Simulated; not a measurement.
# Si4C: the cost of one run

Computed with an electronic-structure code (DFT PBE, scalar-relativistic, plane waves, PAW, unless a step names another level, unless a step's input says otherwise).

### 1 The starting structure

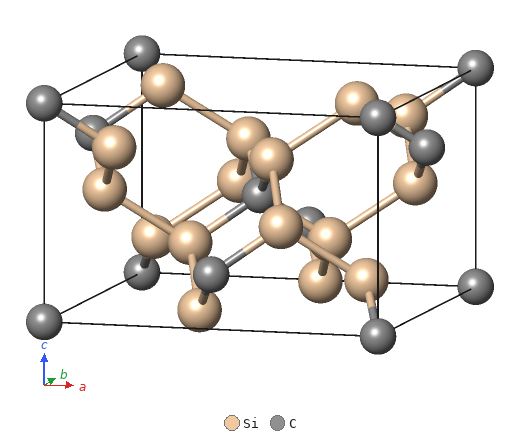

The starting structure, seen slightly off an axis (silicon light orange, carbon grey). Atoms on the faces are drawn again on the opposite ones. The cell drawn here is the conventional one.

As a file:

```
CELL_PARAMETERS angstrom
-3.97096 3.97096 2.52528
3.97096 -3.97096 2.52528
3.97096 3.97096 -2.52528
ATOMIC_POSITIONS crystal
Si 0.29832 0.02667 0.90501
Si 0.60669 0.70168 0.72836
Si 0.62833 0.85669 0.40501
Si 0.12167 0.39331 0.09499
Si 0.14331 0.54832 0.77164
Si 0.97333 0.87833 0.27164
Si 0.45168 0.22333 0.59499
Si 0.77667 0.37167 0.22836
C 0.00000 0.00000 0.00000
C 0.75000 0.25000 0.50000
```

It came out lowest among 33 distinct ends of the trial cells. At a tolerance of 0.02 Å it has space group I4_1/a (No. 88).

### 2 A stricter relaxation, on the response runs' mesh and smearing

input.yaml reads:

```yaml
crystal:
  lattice:
    - [-3.9709595635, 3.9709595635, 2.5252765581]
    - [3.9709595635, -3.9709595635, 2.5252765581]
    - [3.9709595635, 3.9709595635, -2.5252765581]
  atoms:
    - { symbol: Si, position: [0.2983167149, 0.0266729345, 0.9050076045] }
    - { symbol: Si, position: [0.6066908897, 0.7016832851, 0.7283562197] }
    - { symbol: Si, position: [0.62833467, 0.8566908897, 0.4050076045] }
    - { symbol: Si, position: [0.12166533, 0.3933091103, 0.0949923955] }
    - { symbol: Si, position: [0.1433091103, 0.5483167149, 0.7716437803] }
    - { symbol: Si, position: [0.9733270655, 0.87833467, 0.2716437803] }
    - { symbol: Si, position: [0.4516832851, 0.2233270655, 0.5949923955] }
    - { symbol: Si, position: [0.7766729345, 0.37166533, 0.2283562197] }
    - { symbol: C, position: [0.0, 0.0, 0.0] }
    - { symbol: C, position: [0.75, 0.25, 0.5] }
basis:
  ecutwfc: 420
kpoints:
  mp_grid: { grid: [6, 6, 6] }
hamiltonian:
  xc: pbe
scf:
  occupations: { method: fixed }
output:
  forces: true
  stress: true
  eigenvalues: true
  write_density: true
  write_potential: true
  elf: true
  volumetric_format: npy
relax:
  adjacent_minimum: "off"
  f_tol: 0.001
  max_steps: 60
  cell: { stress_tol: 0.01 }
```

Started as:

```bash
$ dft run input.yaml --threads 3 --pin off --max-ram 7680MiB --backend cpu --events-out ev --progress --plain --runs-dir out
```

What time and memory should one allow on 3 threads of Intel Xeon at 2.70GHz, shared host?

About 28 s, with a peak of 0.57 GiB.
